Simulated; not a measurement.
## Electronic structure of BGeH₃O (SMILES [BH]1[O][GeH2]1) in real space

The calculation's input:

```
crystal:
  periodic: [false, false, false]
  atoms:
    - {symbol: B, position_ang: [-0.518277, -1.049475, -0.273493]}
    - {symbol: O, position_ang: [0.613081, -0.992536, 0.356370]}
    - {symbol: Ge, position_ang: [0.028378, 0.870209, -0.018976]}
    - {symbol: H, position_ang: [-1.275373, -1.875261, -0.674207]}
    - {symbol: H, position_ang: [1.206653, 1.462780, -0.810278]}
    - {symbol: H, position_ang: [-0.012362, 1.520284, 1.374386]}
basis:
  gaussian: {orbitals: def2-TZVPP}
hamiltonian: {xc: pbe0, dispersion: d4}
output: {orbitals: {seedname: orbitals}}
```

Launched as:

```sh
dft run in.yaml --threads 2 --pin off --events-out ev --progress --plain --max-ram 4352MiB
```

Geometry: PBE0-D4/def2-TZVP.

Computed with RKS PBE0-D4/def2-TZVPP.

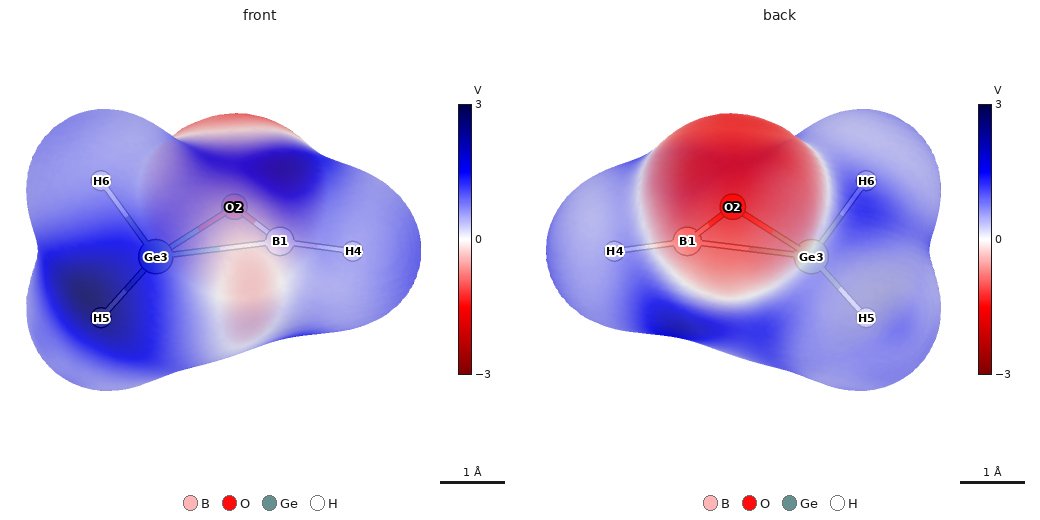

Figure 1. The molecular electrostatic potential painted on the density surface at 0.004 e/bohr³, seen from the front and from behind; red is negative and blue positive.

Describe the electrostatic potential map.

The most negative region (about −1.5 V) lies over O2, the most positive (about +2.7 V) over Ge3. O2 is a likely acceptor of a hydrogen bond.

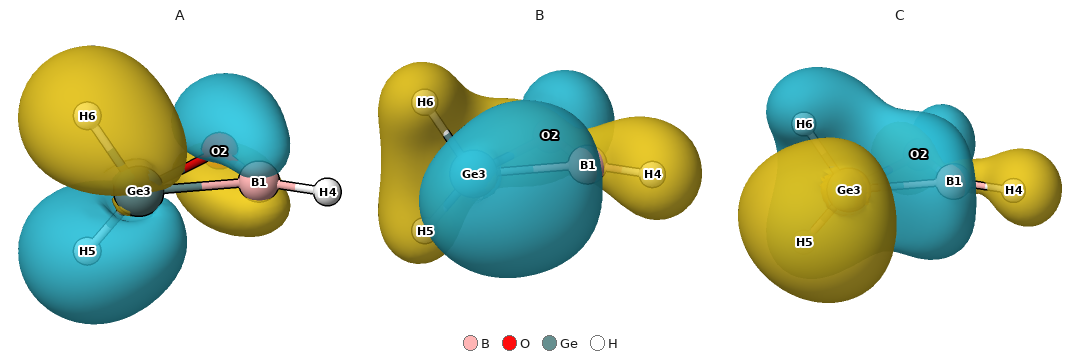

Figure 2. Three frontier orbitals at ±0.08 Å⁻³ᐟ² (yellow and cyan are the two phases), in no order.

Order the three orbitals by energy and name them.

A is the HOMO−1 (−9.38 eV). By Hirshfeld shares it lies mainly on Ge3 (about 30 %), O2 (about 20 %), H6 (about 20 %) and H5 (about 20 %). B is the HOMO (−7.03 eV). It lies mainly on Ge3 (about 45 %), O2 (about 20 %) and B1 (about 20 %). C is the LUMO (−1.25 eV). Its weight (Hirshfeld) is mainly on Ge3 (about 60 %), B1 (about 15 %) and O2 (about 15 %).

What is the HOMO–LUMO gap?

5.78 eV between the orbital energies.

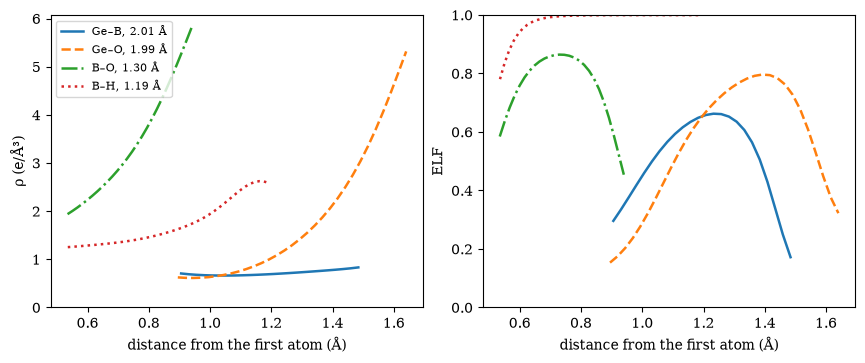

Figure 3. Total electron density and electron localisation function along straight lines between neighbouring atoms. The curves leave out the atomic cores.

What can be read from the curves?

Ge–B (2.01 Å): ρ at the midpoint is about 0.67 e/Å³; the ELF peaks at about 0.65 in the valence shell of B, 0.8 Å from its nucleus, and is about 0.45 at the midpoint.
Ge–O (1.99 Å): the density is about 0.63 e/Å³ at the midpoint; the ELF peaks at about 0.80 in the valence shell of O, 0.6 Å from its nucleus, and is about 0.30 at the midpoint.
B–O (1.30 Å): ρ is about 2.5 e/Å³ halfway; the ELF peaks at about 0.85 between the atoms: a polar covalent bond.
B–H (1.19 Å): ρ is about 1.3 e/Å³ halfway; the ELF climbs to about 1 towards the hydrogen, as it does in any bond to H; an ordinary covalent bond to hydrogen.

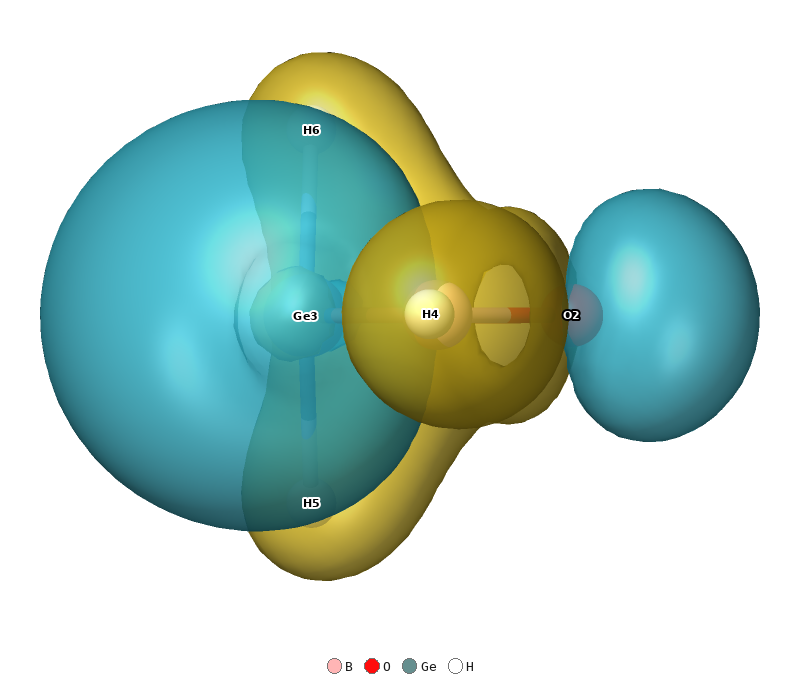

Figure 4. One frontier orbital at ±0.1 Å⁻³ᐟ² (yellow and cyan are the two phases), seen at an oblique angle.

Which orbital is it: HOMO or LUMO?

The HOMO, at −7.03 eV. Its weight (Hirshfeld) is mainly on Ge3 (about 45 %), O2 (about 20 %) and B1 (about 20 %).

Cost: the PBE0-D4/def2-TZVPP single point behind this (6 atoms in its input) took 1.7 s of wall time on 2 threads of AMD EPYC 7B13. The host was shared with other jobs. The program was a development build.
